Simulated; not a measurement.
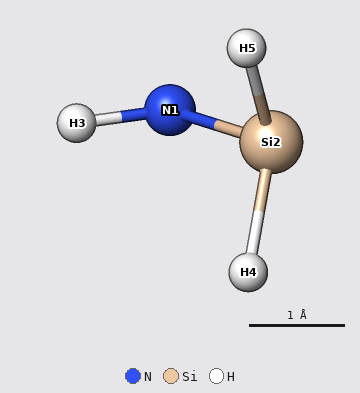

The structure as given in the input (ball-and-stick view, seen at an oblique angle; atoms are numbered from 1 in the order of the input). Bond lengths as drawn: H–N 1.02 Å, H–Si 1.49 Å and N–Si 1.75 Å.

## SiNH3: geometry relaxation

The run: geometry relaxation of SiNH3. Method and program: PBE0/def2-SVP, RKS.

Figures and captions count atoms from 1; the log counts them from 0 in places.

Input file:
```yaml
crystal:
  periodic: [false, false, false]
  atoms:
    - {symbol: "N", position_ang: [0.592100, -0.835200, 0.909500]}
    - {symbol: Si, position_ang: [-0.203700, 0.347600, -0.110000]}
    - {symbol: H, position_ang: [0.922800, -1.640700, 0.372700]}
    - {symbol: H, position_ang: [-1.310600, -0.282300, -0.885500]}
    - {symbol: H, position_ang: [0.789500, 0.911800, -1.068900]}
basis:
  gaussian:
    orbitals: def2-SVP
relax: {}
hamiltonian:
  xc: {name: PBE0}
```

Hardware: 1 thread of Arm Neoverse V2, 112 GiB of memory available, shared host.

Launched with:
```bash
dft run input.yaml --threads 1 --pin off --max-ram 3480MiB --events-out events.jsonl --progress --plain --runs-dir runs
```

What the program printed:
```
The last accepted step is kept in runs//last_step.txt (removed where the run ends without a failure and the disk answers)
Functional definition: PBE0
  name "PBE0"
  parameter a = 0.25
  parameter kappa = 0.804
  parameter beta = 0.06672455060314922
  exchange = (1 - a)*pbe_x(kappa = kappa, mu = beta*pi^2/3) + a*exact_x
  correlation = pbe_c(beta = beta)
497 factors; integrals over basis functions are off by at most 2.5e-4 eV
mean field evaluation 1: about -9393.5548 eV, gradient 6.3e1 eV
mean field evaluation 2: about -9303.9911 eV, gradient 1.5e2 eV
mean field evaluation 4: about -9402.6840 eV, gradient 1.6e1 eV
mean field evaluation 8: about -9403.4698 eV, gradient 1.9e-1 eV
mean field evaluation 16: about -9403.4700 eV, gradient 2.1e-4 eV
mean field -9403.46998046 eV, -345.5711478810 hartree, gradient 3.3e-5 eV, S^2 0.000000; 2 other end points of the search recorded, 0 dependent functions left out
the calculation of the forces begins
reference -9403.47000126 eV, -345.5711486453 hartree; 12, 12 occupied and 35, 35 virtual orbitals, 497 factors
relax step   1: F+E_penalty+E_count = -9403.46998046 eV  Δ(F+E_penalty+E_count) = +0.000e0 eV  max|allowed force component| = 5.377e0 eV/Å  Δτ_max = 0.0000 Å  (50 SCF iters, accepted)
these checks for a lower state are left out or cut short: starts, cluster_reference, orbital_swaps, neighbouring_geometries, increment
497 factors; integrals over basis functions are off by at most 2.7e-4 eV
mean field evaluation 32: about -9404.8103 eV, gradient 3.7e-5 eV
mean field -9404.81027879 eV, -345.6204029361 hartree, gradient 3.7e-5 eV, S^2 0.000000; 0 other end points of the search recorded, 0 dependent functions left out
the calculation of the forces begins
reference -9404.81029963 eV, -345.6204037020 hartree; 12, 12 occupied and 35, 35 virtual orbitals, 497 factors
relax step   2: F+E_penalty+E_count = -9404.81027879 eV  Δ(F+E_penalty+E_count) = -1.340e0 eV  max|allowed force component| = 2.757e0 eV/Å  Δτ_max = 0.1949 Å  (28 SCF iters, accepted)
these checks for a lower state are left out or cut short: starts, cluster_reference, orbital_swaps, neighbouring_geometries, increment
497 factors; integrals over basis functions are off by at most 3.3e-4 eV
mean field -9405.49168770 eV, -345.6454442517 hartree, gradient 1.1e-5 eV, S^2 0.000000; 0 other end points of the search recorded, 0 dependent functions left out
the calculation of the forces begins
reference -9405.49170820 eV, -345.6454450050 hartree; 12, 12 occupied and 35, 35 virtual orbitals, 497 factors
relax step   3: F+E_penalty+E_count = -9405.49168770 eV  Δ(F+E_penalty+E_count) = -6.814e-1 eV  max|allowed force component| = 2.480e0 eV/Å  Δτ_max = 0.1950 Å  (27 SCF iters, accepted)
these checks for a lower state are left out or cut short: starts, cluster_reference, orbital_swaps, neighbouring_geometries, increment
497 factors; integrals over basis functions are off by at most 3.4e-4 eV
mean field -9406.07788918 eV, -345.6669867589 hartree, gradient 1.3e-5 eV, S^2 0.000000; 0 other end points of the search recorded, 0 dependent functions left out
the calculation of the forces begins
reference -9406.07791015 eV, -345.6669875292 hartree; 12, 12 occupied and 35, 35 virtual orbitals, 497 factors
relax step   4: F+E_penalty+E_count = -9406.07788918 eV  Δ(F+E_penalty+E_count) = -5.862e-1 eV  max|allowed force component| = 1.252e0 eV/Å  Δτ_max = 0.2000 Å  (27 SCF iters, accepted)
these checks for a lower state are left out or cut short: starts, cluster_reference, orbital_swaps, neighbouring_geometries, increment
497 factors; integrals over basis functions are off by at most 3.2e-4 eV
mean field -9406.13967442 eV, -345.6692573246 hartree, gradient 2.1e-5 eV, S^2 0.000000; 0 other end points of the search recorded, 0 dependent functions left out
the calculation of the forces begins
reference -9406.13969539 eV, -345.6692580950 hartree; 12, 12 occupied and 35, 35 virtual orbitals, 497 factors
relax step   5: F+E_penalty+E_count = -9406.13967442 eV  Δ(F+E_penalty+E_count) = -6.179e-2 eV  max|allowed force component| = 5.179e-1 eV/Å  Δτ_max = 0.2000 Å  (27 SCF iters, accepted)
these checks for a lower state are left out or cut short: starts, cluster_reference, orbital_swaps, neighbouring_geometries, increment
497 factors; integrals over basis functions are off by at most 3.1e-4 eV
mean field -9406.13124189 eV, -345.6689474348 hartree, gradient 1.3e-5 eV, S^2 0.000000; 0 other end points of the search recorded, 0 dependent functions left out
the calculation of the forces begins
reference -9406.13126264 eV, -345.6689481971 hartree; 12, 12 occupied and 35, 35 virtual orbitals, 497 factors
relax step   6: F+E_penalty+E_count = -9406.13124189 eV  Δ(F+E_penalty+E_count) = +8.433e-3 eV  max|allowed force component| = 6.738e-1 eV/Å  Δτ_max = 0.0919 Å  (27 SCF iters, rejected (line search))
these checks for a lower state are left out or cut short: starts, cluster_reference, orbital_swaps, neighbouring_geometries, increment
497 factors; integrals over basis functions are off by at most 3.2e-4 eV
mean field -9406.17008621 eV, -345.6703749372 hartree, gradient 3.4e-5 eV, S^2 0.000000; 0 other end points of the search recorded, 0 dependent functions left out
the calculation of the forces begins
reference -9406.17010721 eV, -345.6703757088 hartree; 12, 12 occupied and 35, 35 virtual orbitals, 497 factors
relax step   7: F+E_penalty+E_count = -9406.17008621 eV  Δ(F+E_penalty+E_count) = -3.041e-2 eV  max|allowed force component| = 2.959e-1 eV/Å  Δτ_max = 0.0448 Å  (22 SCF iters, accepted)
these checks for a lower state are left out or cut short: starts, cluster_reference, orbital_swaps, neighbouring_geometries, increment
497 factors; integrals over basis functions are off by at most 3.1e-4 eV
mean field evaluation 64: about -9406.1796 eV, gradient 2.3e-2 eV
mean field -9406.17873177 eV, -345.6706926558 hartree, gradient 2.3e-5 eV, S^2 0.000000; 0 other end points of the search recorded, 0 dependent functions left out
the calculation of the forces begins
reference -9406.17875291 eV, -345.6706934325 hartree; 12, 12 occupied and 35, 35 virtual orbitals, 497 factors
relax step   8: F+E_penalty+E_count = -9406.17873177 eV  Δ(F+E_penalty+E_count) = -8.646e-3 eV  max|allowed force component| = 1.504e-1 eV/Å  Δτ_max = 0.0511 Å  (22 SCF iters, accepted)
these checks for a lower state are left out or cut short: starts, cluster_reference, orbital_swaps, neighbouring_geometries, increment
497 factors; integrals over basis functions are off by at most 3.1e-4 eV
mean field -9406.17988628 eV, -345.6707350832 hartree, gradient 1.8e-5 eV, S^2 0.000000; 0 other end points of the search recorded, 0 dependent functions left out
the calculation of the forces begins
reference -9406.17990739 eV, -345.6707358588 hartree; 12, 12 occupied and 35, 35 virtual orbitals, 497 factors
relax step   9: F+E_penalty+E_count = -9406.17988628 eV  Δ(F+E_penalty+E_count) = -1.155e-3 eV  max|allowed force component| = 2.287e-2 eV/Å  Δτ_max = 0.0146 Å  (23 SCF iters, accepted)
these checks for a lower state are left out or cut short: starts, cluster_reference, orbital_swaps, neighbouring_geometries, increment
497 factors; integrals over basis functions are off by at most 3.1e-4 eV
mean field -9406.17993446 eV, -345.6707368536 hartree, gradient 8.9e-5 eV, S^2 0.000000; 0 other end points of the search recorded, 0 dependent functions left out
the calculation of the forces begins
reference -9406.17995557 eV, -345.6707376295 hartree; 12, 12 occupied and 35, 35 virtual orbitals, 497 factors
relax step  10: F+E_penalty+E_count = -9406.17993446 eV  Δ(F+E_penalty+E_count) = -4.818e-5 eV  max|allowed force component| = 3.702e-3 eV/Å  Δτ_max = 0.0033 Å  (17 SCF iters, accepted)
```

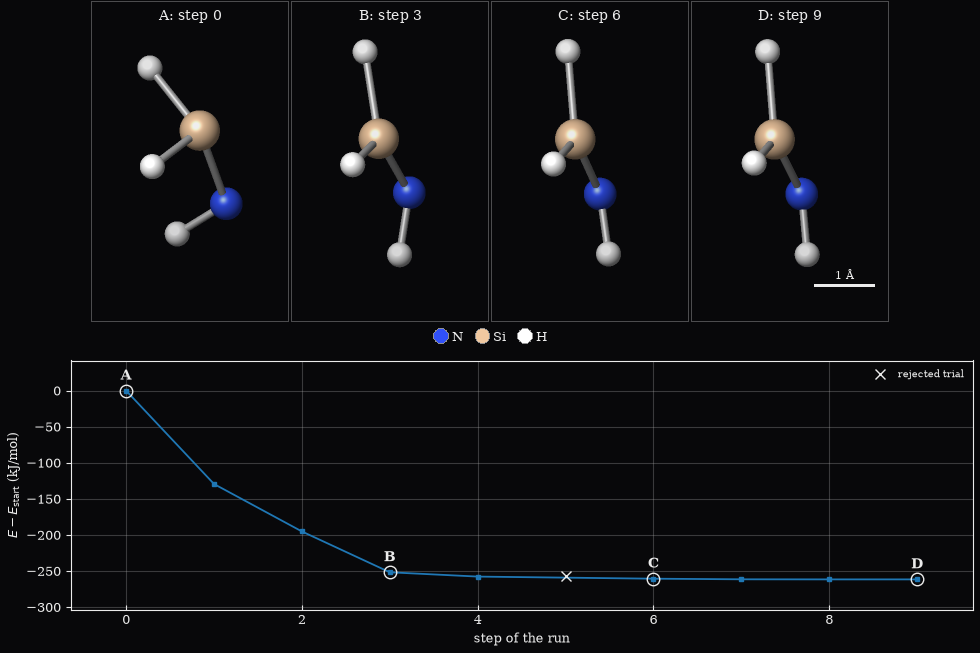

Frames of the relaxation (ball-and-stick view, seen at an oblique angle) above the curves, on which the letters mark them (the first geometry is step 0 here and step 1 in the log).

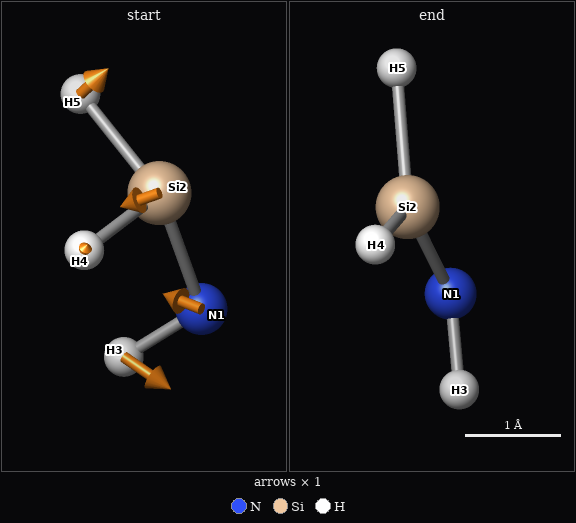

Before (left) and after (right) the relaxation, at one scale (ball-and-stick view, seen at an oblique angle). The orange arrows give the displacements, at true length. The atom that moves furthest after the best rigid fit is H3 (0.63 Å). By element the largest moves are H 0.63 Å, N 0.52 Å, Si 0.49 Å. Distances before and after: N1–Si2 1.753 → 1.604 Å, Si2–H5 1.491 → 1.483 Å, Si2–H4 1.491 → 1.497 Å, N1–H3 1.023 → 1.019 Å. Among the angles that change: N1–Si2–H4 110.8° → 129.7°, N1–Si2–H5 109.1° → 118.0°, Si2–N1–H3 111.9° → 120.3°. After 9 geometry steps the energy has fallen by 261.5 kJ/mol. The largest force component goes from 5.4 to 0.0037 eV/Å. The line search rejected the trial step at point 5 (counted from 0) and went back. (Atoms are counted from 1 in the order of the input.)

```
497 factors; integrals over basis functions are off by at most 3.1e-4 eV
mean field -9406.17993446 eV, -345.6707368536 hartree, gradient 8.9e-5 eV, S^2 0.000000; 1 other end points of the search recorded, 0 dependent functions left out
the calculation of the forces begins
reference -9406.17995557 eV, -345.6707376295 hartree; 12, 12 occupied and 35, 35 virtual orbitals, 497 factors
Total energy: -9406.17995557 eV, -345.6707376295 hartree
Atom 0 at     0.936659    -0.869370     0.555014 Å, force    -0.001516    -0.000310    -0.000789 eV/Å
Atom 1 at     0.028360     0.032205    -0.411444 Å, force     0.003702     0.000222     0.001423 eV/Å
Atom 2 at     0.590852    -1.763470     0.899677 Å, force     0.000342     0.001160    -0.000242 eV/Å
Atom 3 at    -1.348098    -0.222614    -0.942255 Å, force    -0.002455    -0.000781    -0.000730 eV/Å
Atom 4 at     0.582327     1.324448    -0.883193 Å, force    -0.000073    -0.000291     0.000338 eV/Å
Dipole moment:    -0.399786     0.031757    -0.215119 e Å
```

Trajectory as extended XYZ (Å, eV, eV/Å), 10 frames, from step=1 to step=10:
```
5
Properties=species:S:1:pos:R:3:forces:R:3 step=1 energy=-9403.46998
N     0.5921   -0.8352    0.9095   -0.4474   4.3039  -2.5041
Si   -0.2037    0.3476   -0.1100    2.3174  -5.3771   1.4534
H     0.9228   -1.6407    0.3727   -1.0331  -0.9822   0.7110
H    -1.3106   -0.2823   -0.8855   -0.7231   0.6597  -0.2712
H     0.7895    0.9118   -1.0689   -0.1138   1.3957   0.6110
5
Properties=species:S:1:pos:R:3:forces:R:3 step=2 energy=-9404.81028
N     0.7557   -0.7343    0.8774   -0.3071  -0.4259  -2.7573
Si   -0.1652    0.1994   -0.1871    2.3768  -2.1811   0.5004
H     0.8014   -1.7457    0.4672   -1.0138   1.6358   1.7197
H    -1.3836   -0.2706   -0.9223   -0.1594   0.2492  -0.1106
H     0.7818    1.0524   -1.0175   -0.8965   0.7220   0.6479
5
Properties=species:S:1:pos:R:3:forces:R:3 step=3 energy=-9405.49169
N     0.8750   -0.7240    0.7910   -0.8963  -2.3709  -1.7186
Si   -0.0875    0.1134   -0.2520    1.5837  -0.3577  -0.2676
H     0.6617   -1.7962    0.5935    0.0843   2.4802   1.3440
H    -1.3742   -0.2766   -0.9320    0.1044   0.0791   0.0777
H     0.7151    1.1846   -0.9828   -0.8761   0.1693   0.5643
5
Properties=species:S:1:pos:R:3:forces:R:3 step=4 energy=-9406.07789
N     0.9077   -0.8065    0.6511   -0.3033  -1.2119  -0.3361
Si   -0.0012    0.0686   -0.3555    0.3857  -0.1831  -0.1205
H     0.6085   -1.8052    0.7861    0.1619   1.2521   0.2456
H    -1.3485   -0.2456   -0.9272    0.0018   0.0457  -0.0230
H     0.6236    1.2900   -0.9367   -0.2461   0.0971   0.2340
5
Properties=species:S:1:pos:R:3:forces:R:3 step=5 energy=-9406.13967
N     0.9862   -0.9011    0.4933   -0.4821  -0.1980   0.5179
Si    0.0200    0.0452   -0.3789    0.2399  -0.0730  -0.2833
H     0.5407   -1.7257    0.9252    0.3587   0.1973  -0.3461
H    -1.3316   -0.2466   -0.9493   -0.0971   0.0670   0.1415
H     0.5748    1.3295   -0.8725   -0.0193   0.0067  -0.0300
5
Properties=species:S:1:pos:R:3:forces:R:3 step=6 energy=-9406.13124 accepted=F
N     0.9388   -0.8943    0.5716    0.4781   0.6738  -0.1334
Si    0.0812    0.0695   -0.3833   -0.3878  -0.3388  -0.1493
H     0.5076   -1.7642    0.8485   -0.1764  -0.3848   0.1606
H    -1.2830   -0.2800   -0.8817   -0.1012   0.1615  -0.0958
H     0.5455    1.3702   -0.9373    0.1872  -0.1117   0.2178
5
Properties=species:S:1:pos:R:3:forces:R:3 step=7 energy=-9406.17009
N     0.9703   -0.8830    0.5311   -0.2959  -0.0375   0.1432
Si    0.0324    0.0367   -0.3994    0.1282  -0.0588  -0.0561
H     0.5492   -1.7409    0.9015    0.1877   0.0698  -0.1226
H    -1.3371   -0.2423   -0.9362   -0.0233   0.0345   0.0578
H     0.5754    1.3308   -0.8791    0.0033  -0.0079  -0.0223
5
Properties=species:S:1:pos:R:3:forces:R:3 step=8 energy=-9406.17873
N     0.9435   -0.8733    0.5489   -0.1504   0.0546  -0.0418
Si    0.0225    0.0303   -0.4101    0.1294  -0.0727   0.0674
H     0.5952   -1.7614    0.9095    0.0207   0.0238  -0.0434
H    -1.3519   -0.2149   -0.9514   -0.0053  -0.0241   0.0327
H     0.5808    1.3205   -0.8790    0.0056   0.0184  -0.0149
5
Properties=species:S:1:pos:R:3:forces:R:3 step=9 energy=-9406.17989
N     0.9371   -0.8689    0.5567    0.0135  -0.0180   0.0076
Si    0.0302    0.0319   -0.4109   -0.0197   0.0229  -0.0172
H     0.5885   -1.7636    0.8973    0.0043   0.0022   0.0068
H    -1.3465   -0.2232   -0.9407   -0.0049  -0.0048  -0.0030
H     0.5808    1.3250   -0.8846    0.0068  -0.0023   0.0057
5
Properties=species:S:1:pos:R:3:forces:R:3 step=10 energy=-9406.17993
N     0.9367   -0.8694    0.5550   -0.0015  -0.0003  -0.0008
Si    0.0284    0.0322   -0.4114    0.0037   0.0002   0.0014
H     0.5909   -1.7635    0.8997    0.0003   0.0012  -0.0002
H    -1.3481   -0.2226   -0.9423   -0.0025  -0.0008  -0.0007
H     0.5823    1.3244   -0.8832   -0.0001  -0.0003   0.0003
```

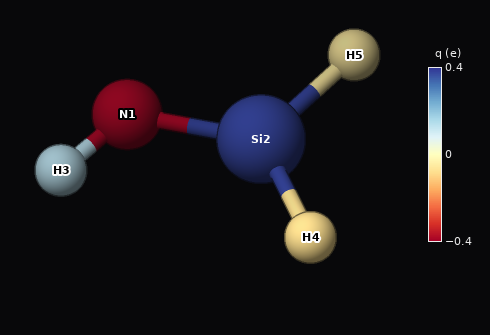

Mulliken charges, as the colour of each atom (ball-and-stick view, seen at a tilt; atoms are numbered from 1 in the order of the input). By element: N −0.39, Si +0.38 and H −0.08 to +0.13 e.

Results in brief:

| quantity | value |
| --- | --- |
| outcome | converged |
| total energy | −345.670738 hartree |
| basis functions | 47 |
| largest force | 0.004 eV/Å |
| SCF solution under orbital rotations | stable |
| dipole moment | 2.19 D |
| wall time | 9.9 s |
| peak memory | 0.094 GiB |
